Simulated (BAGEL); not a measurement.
# SiHCl3O (SMILES O[Si](Cl)(Cl)Cl): HF/def2-SVP (density fitting with qzvpp-jkfit)

What is the vertical singlet–triplet gap of SiHCl3O at HF/def2-SVP (density fitting with qzvpp-jkfit)? 

The calculation is run with BAGEL 1.2.2.

1 further run of the same task is left out (set aside as unsound or not needed).

**1. The system as given**

SiHCl3O: 6 atoms, total charge 0, spin state singlet. SMILES: `O[Si](Cl)(Cl)Cl`. The coordinates come from a PBE0-D4/def2-TZVP relaxation.

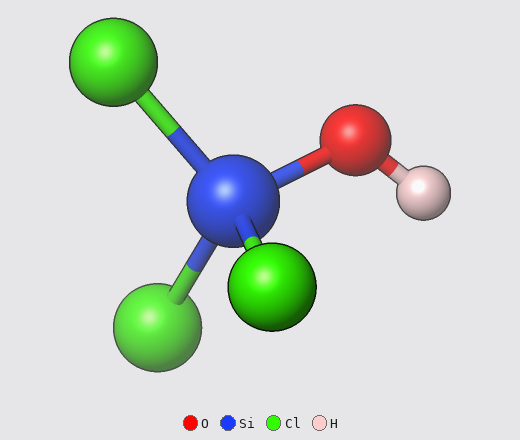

Viewed from a chosen angle; oxygen red, silicon blue, chlorine green, hydrogen pink.

**2. The energy at HF/def2-SVP (density fitting with qzvpp-jkfit)**

Contents of input.json:

```json
{ "bagel" : [

{
  "title" : "molecule",
  "basis" : "svp",
  "df_basis" : "qzvpp-jkfit",
  "angstrom" : "true",
  "geometry" : [
    { "atom" : "O", "xyz" : [   -0.778500,    0.456100,    0.986200 ] },
    { "atom" : "Si", "xyz" : [    0.185900,    0.049000,   -0.245600 ] },
    { "atom" : "Cl", "xyz" : [    1.819700,   -0.969100,    0.401800 ] },
    { "atom" : "Cl", "xyz" : [   -0.787000,   -1.126700,   -1.586000 ] },
    { "atom" : "Cl", "xyz" : [    0.754300,    1.771600,   -1.126800 ] },
    { "atom" : "H", "xyz" : [   -1.152300,   -0.245000,    1.524300 ] }
  ]
},
{
  "title" : "hf"
},
{
  "title" : "print",
  "file" : "orbitals.molden",
  "orbitals" : "true"
}

]}
```

Run with:

```console
$ BAGEL_NUM_THREADS=1 BAGEL input.json > input.out
```

The program printed:

```text
* using 1 threads per process

  ===============================================================
  ===============================================================

  *** Geometry ***

  { "atom" : "O", "xyz" : [     -1.471152,      0.861904,      1.863648 ] },
  { "atom" : "Si", "xyz" : [      0.351300,      0.092597,     -0.464117 ] },
  { "atom" : "Cl", "xyz" : [      3.438735,     -1.831334,      0.759292 ] },
  { "atom" : "Cl", "xyz" : [     -1.487214,     -2.129154,     -2.997106 ] },
  { "atom" : "Cl", "xyz" : [      1.425420,      3.347839,     -2.129343 ] },
  { "atom" : "H", "xyz" : [     -2.177531,     -0.462983,      2.880510 ] },

  Number of auxiliary basis functions:      607

  Since a DF basis is specified, we compute 2- and 3-index integrals:
    o Being stored without compression. Storage requirement is 0.040 GB

  Number of basis functions:       91
  Number of electrons      :       74

    * METHOD: MOLECULE                             0.38

  *** RHF ***

  === Nuclear Repulsion ===
   449.8841242048

      * DIIS with orbital gradients will be used.

  === RHF iteration (svp) ===
      0      -1742.32628598          0.01608436           0.18
      1      -1742.43668814          0.01042133           0.17
      2      -1742.49792572          0.00078864           0.17
      3      -1742.49856790          0.00027269           0.17
      4      -1742.49863311          0.00006971           0.16
      5      -1742.49863723          0.00001443           0.17
      6      -1742.49863754          0.00000431           0.17
      7      -1742.49863757          0.00000070           0.17
      8      -1742.49863757          0.00000019           0.17
      9      -1742.49863757          0.00000007           0.18
     10      -1742.49863757          0.00000003           0.16
     11      -1742.49863757          0.00000001           0.17
    * SCF iteration converged.

    * Permanent dipole moment:
           (    0.357805,     0.442757,    -0.499272) a.u.

    * METHOD: HF                                   2.31

    * METHOD: PRINT                                0.02

  ===============================================================
```

Wall time 2.9 s (1 thread of Arm Neoverse V1, shared host); peak memory 0.17 GiB.

**3. The triplet, same level**

Contents of calc.json:

```json
{ "bagel": [

{
  "title": "molecule",
  "basis": "svp",
  "df_basis": "qzvpp-jkfit",
  "angstrom": true,
  "geometry": [
    { "atom": "O", "xyz": [   -0.778500,    0.456100,    0.986200 ] },
    { "atom": "Si", "xyz": [    0.185900,    0.049000,   -0.245600 ] },
    { "atom": "Cl", "xyz": [    1.819700,   -0.969100,    0.401800 ] },
    { "atom": "Cl", "xyz": [   -0.787000,   -1.126700,   -1.586000 ] },
    { "atom": "Cl", "xyz": [    0.754300,    1.771600,   -1.126800 ] },
    { "atom": "H", "xyz": [   -1.152300,   -0.245000,    1.524300 ] }
  ]
},
{ "title": "uhf", "nopen": 2 },
{ "title": "print", "file": "orbitals.molden", "orbitals": true }

]}
```

Run with:

```console
$ BAGEL_NUM_THREADS=1 BAGEL calc.json > calc.out
```

The program printed:

```text
* using 1 threads per process

  ===============================================================
  ===============================================================

  *** Geometry ***

  { "atom" : "O", "xyz" : [     -1.471152,      0.861904,      1.863648 ] },
  { "atom" : "Si", "xyz" : [      0.351300,      0.092597,     -0.464117 ] },
  { "atom" : "Cl", "xyz" : [      3.438735,     -1.831334,      0.759292 ] },
  { "atom" : "Cl", "xyz" : [     -1.487214,     -2.129154,     -2.997106 ] },
  { "atom" : "Cl", "xyz" : [      1.425420,      3.347839,     -2.129343 ] },
  { "atom" : "H", "xyz" : [     -2.177531,     -0.462983,      2.880510 ] },

  Number of auxiliary basis functions:      607

  Since a DF basis is specified, we compute 2- and 3-index integrals:
    o Being stored without compression. Storage requirement is 0.040 GB

  Number of basis functions:       91
  Number of electrons      :       74

    * METHOD: MOLECULE                             0.38

  *** Open-shell HF ***

  === Nuclear Repulsion ===
   449.8841242048

      * DIIS with orbital gradients will be used.

  === UHF iteration (svp) ===
      0      -1741.90194457          0.03318621           0.37
      1      -1742.00443835          0.02813264           0.36
      2      -1742.06677843          0.01894965           0.36
      3      -1742.12622222          0.00139572           0.35
      4      -1742.13348636          0.00136581           0.36
      5      -1742.13555733          0.00129985           0.36
      6      -1742.14489847          0.00106304           0.36
      7      -1742.15416897          0.00066461           0.36
      8      -1742.15727877          0.00042426           0.36
      9      -1742.15811068          0.00041540           0.36
     10      -1742.15867229          0.00033871           0.37
     11      -1742.15912768          0.00031370           0.36
     12      -1742.15959203          0.00020537           0.36
     13      -1742.15985570          0.00019502           0.36
     14      -1742.16001004          0.00019922           0.36
     15      -1742.15994715          0.00019375           0.36
     16      -1742.16001669          0.00017683           0.36
     17      -1742.16011122          0.00015258           0.37
     18      -1742.16023832          0.00012804           0.36
     19      -1742.16040653          0.00007062           0.36
     20      -1742.16044951          0.00004426           0.36
     21      -1742.16046121          0.00003133           0.37
     22      -1742.16046834          0.00002175           0.36
     23      -1742.16047163          0.00002006           0.36
     24      -1742.16047282          0.00001869           0.36
     25      -1742.16047388          0.00002025           0.36
     26      -1742.16047303          0.00001821           0.36
[... 43 lines of this table left out ...]
     70      -1742.16047383          0.00000015           0.36
     71      -1742.16047383          0.00000011           0.36
     72      -1742.16047383          0.00000011           0.36
     73      -1742.16047383          0.00000010           0.36
     74      -1742.16047383          0.00000011           0.36
     75      -1742.16047383          0.00000009           0.36
     76      -1742.16047383          0.00000008           0.35
     77      -1742.16047383          0.00000005           0.36
     78      -1742.16047383          0.00000003           0.35
     79      -1742.16047383          0.00000002           0.36
     80      -1742.16047383          0.00000002           0.36
     81      -1742.16047383          0.00000001           0.37
     82      -1742.16047383          0.00000001           0.37
    * SCF iteration converged.

    * S^2 (UHF) is 2.0216

    * Permanent dipole moment:
           (    0.383125,     1.122352,    -0.587055) a.u.

    * METHOD: UHF                                 30.02

    * METHOD: PRINT                                0.02

  ===============================================================
```

Wall time 31 s (1 thread of Arm Neoverse V1, shared host); peak memory 0.17 GiB.

**4. Results**

At HF/def2-SVP (density fitting with qzvpp-jkfit):

```
                                        quantity           value
                           singlet: total energy  -1742.49864 Eh
                          singlet: dipole moment          1.92 D
                            singlet: HOMO energy       -12.60 eV
                            singlet: LUMO energy         4.18 eV
                          singlet: HOMO–LUMO gap        16.79 eV
                           triplet: total energy  -1742.16047 Eh
                          triplet: dipole moment          3.36 D
                                   triplet: ⟨S²⟩           2.022
vertical energy of the triplet above the singlet        9.202 eV
```

In words: At this shape the triplet lies 9.20 eV (888 kJ/mol) above the singlet.
